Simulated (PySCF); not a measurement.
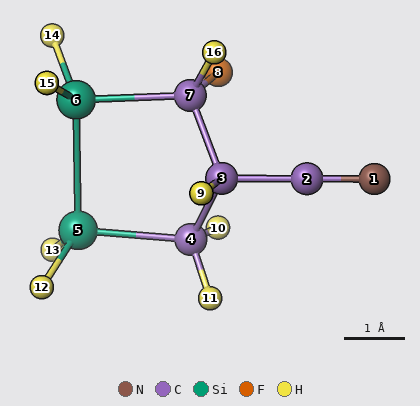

**Figure 1.** The input geometry (ball-and-stick view, seen at a tilt; atoms are numbered from 1 in the order of the input). Bond lengths as drawn: C–C 1.45 to 1.54 Å, C–F 1.39 Å, C–H 1.09 to 1.10 Å, C–N 1.14 Å, C–Si 1.92 to 1.94 Å, H–Si 1.46 to 1.47 Å and Si–Si 2.32 Å.

**Run report: C4H8FNSi2, NMR shielding calculation**

System: C4H8FNSi2.
Method: GIAO PW91/pcSseg-1 NMR shielding, non-relativistic, gas phase (PySCF 2.14.0).

The geometry comes from this level: GFN2-xTB. Figures and captions count atoms from 1; the log counts them from 0 in places.

The input
```
{"job": {"kind": "nmr", "xc": "PW91", "basis": "pcSseg-1", "pop": false}, "charge": 0, "multiplicity": 1}
N      2.422915    -2.578857     0.000763
C      1.638561    -1.770138     0.195981
C      0.643099    -0.746839     0.420068
C     -0.664285    -1.121326    -0.296916
Si    -1.906843     0.334026    -0.140971
Si    -0.252533     1.932763     0.165793
C      1.160625     0.621782    -0.049195
F      1.458972     0.555031    -1.404087
H      0.472687    -0.676357     1.502985
H     -0.438548    -1.310003    -1.348466
H     -1.048245    -2.055285     0.113945
H     -2.772981     0.092968     1.021417
H     -2.752180     0.394191    -1.334593
H      0.003356     2.982666    -0.816875
H     -0.079778     2.495199     1.511641
H      2.107578     0.859120     0.447100
```

The first line tells a small driver script what to run in PySCF; the rest is the geometry in Å.

Launch command:
```bash
OMP_NUM_THREADS=1 python <driver script> task.json out
```

Output
```
coarse grid: 14704 points
cycle   1  E = -890.4320826202  dE =  7.332e-01  |g| = 6.785e-01  |ddm| = 3.792e+00
cycle   2  E = -890.0678368524  dE =  3.642e-01  |g| = 1.475e+00  |ddm| = 2.194e+00
cycle   3  E = -890.4987296812  dE = -4.309e-01  |g| = 3.776e-01  |ddm| = 1.625e+00
cycle   4  E = -890.5286564471  dE = -2.993e-02  |g| = 1.123e-01  |ddm| = 3.468e-01
cycle   5  E = -890.5313170714  dE = -2.661e-03  |g| = 3.050e-02  |ddm| = 1.313e-01
cycle   6  E = -890.5314720835  dE = -1.550e-04  |g| = 1.225e-02  |ddm| = 3.802e-02
cycle   7  E = -890.5315072064  dE = -3.512e-05  |g| = 3.101e-03  |ddm| = 1.525e-02
cycle   8  E = -890.5315094853  dE = -2.279e-06  |g| = 5.893e-04  |ddm| = 4.012e-03
final grid: 134256 points
cycle   9  E = -890.6010677401  dE = -4.101e-05  |g| = 1.014e-02  |ddm| = 4.014e-02
cycle  10  E = -890.6010125284  dE =  5.521e-05  |g| = 1.972e-02  |ddm| = 2.504e-02
cycle  11  E = -890.6010892154  dE = -7.669e-05  |g| = 1.787e-03  |ddm| = 1.683e-02
cycle  12  E = -890.6010897084  dE = -4.930e-07  |g| = 9.533e-04  |ddm| = 2.039e-03
cycle  13  E = -890.6010898930  dE = -1.847e-07  |g| = 3.402e-04  |ddm| = 9.746e-04
cycle  14  E = -890.6010899160  dE = -2.301e-08  |g| = 7.337e-05  |ddm| = 3.296e-04
cycle  15  E = -890.6010899173  dE = -1.245e-09  |g| = 2.029e-05  |ddm| = 8.466e-05
cycle  16  E = -890.6010899174  dE = -9.118e-11  |g| = 4.803e-06  |ddm| = 2.536e-05
```

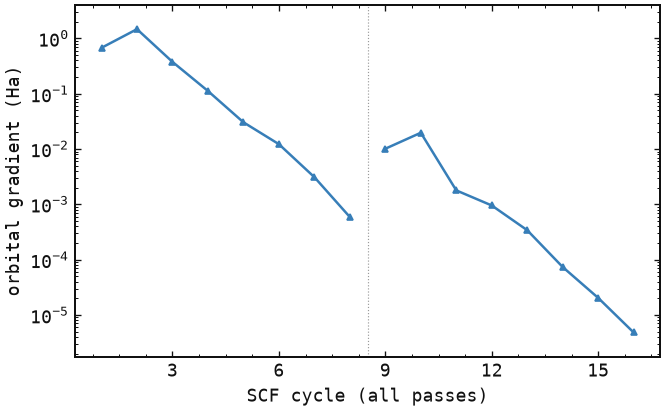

**Figure 2.** Convergence of the self-consistent field: orbital gradient against the SCF cycle. The dotted line marks the change from a coarse to the final integration grid. The first 8 cycles use a coarse grid, the final grid takes over at cycle 9, and the field converges after 16 cycles in all.

```
converged SCF energy = -890.6010899174

GIAO shielding tensors (ppm)
atom      isotropic    diamagn.    paramagn.     s11        s22        s33       span
  0 N      -34.228     341.811    -376.039   -205.538   -182.112    284.965    490.503
  1 C       60.172     258.228    -198.056    -61.186    -49.640    291.343    352.529
  2 C      144.346     251.161    -106.815    130.909    143.932    158.197     27.288
  3 C      164.110     250.819     -86.709    137.464    168.007    186.860     49.396
  4 Si     403.933     880.668    -476.735    370.565    387.347    453.888     83.323
  5 Si     398.553     880.946    -482.393    354.841    395.362    445.455     90.614
  6 C       80.904     246.177    -165.274     47.106     68.879    126.725     79.619
  7 F      390.779     475.050     -84.271    327.713    406.746    437.880    110.167
  8 H       29.483      30.930      -1.447     25.129     28.784     34.536      9.407
  9 H       29.829      31.373      -1.543     25.726     28.562     35.200      9.475
 10 H       29.847      30.202      -0.354     24.384     28.778     36.380     11.995
 11 H       27.646      28.498      -0.852     23.922     25.225     33.793      9.871
 12 H       27.455      28.357      -0.902     24.009     24.849     33.509      9.500
 13 H       27.602      28.438      -0.836     24.068     25.299     33.439      9.371
 14 H       27.594      28.662      -1.068     24.203     24.969     33.610      9.407
 15 H       25.872      29.973      -4.102     24.129     24.839     28.647      4.518
```

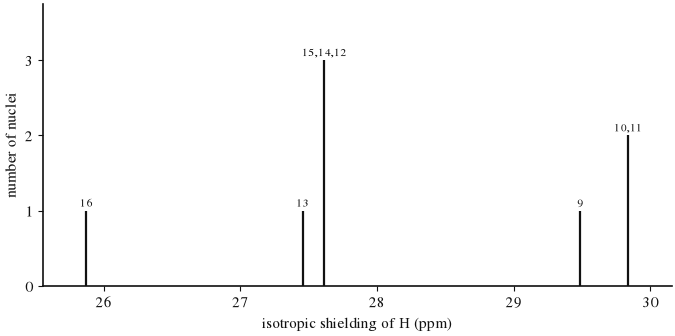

**Figure 3.** Isotropic shieldings of the hydrogen nuclei in this fixed geometry, labelled by atom number; shielding grows to the right, so chemical shift grows to the left. The least shielded is H16 (25.9 ppm), the most shielded H11 (29.8 ppm).

Key numbers

- outcome: converged
- total energy: −890.601090 hartree
- HOMO: −7.17 eV
- LUMO: −1.44 eV
- dipole moment: 4.57 D
- isotropic shielding, N: −34.2 ppm
- isotropic shielding, C: 60.2 to 164.1 ppm
- isotropic shielding, Si: 398.6 to 403.9 ppm
- isotropic shielding, F: 390.8 ppm
- isotropic shielding, H: 25.9 to 29.8 ppm
- hardware: 1 CPU thread, shared host
- wall time: 33 s
- peak memory: 0.73 GiB

Settings chosen away from the usual ones: PW91/pcSseg-1.

Hardware: one thread of Arm Neoverse V2. The machine was shared with other jobs.
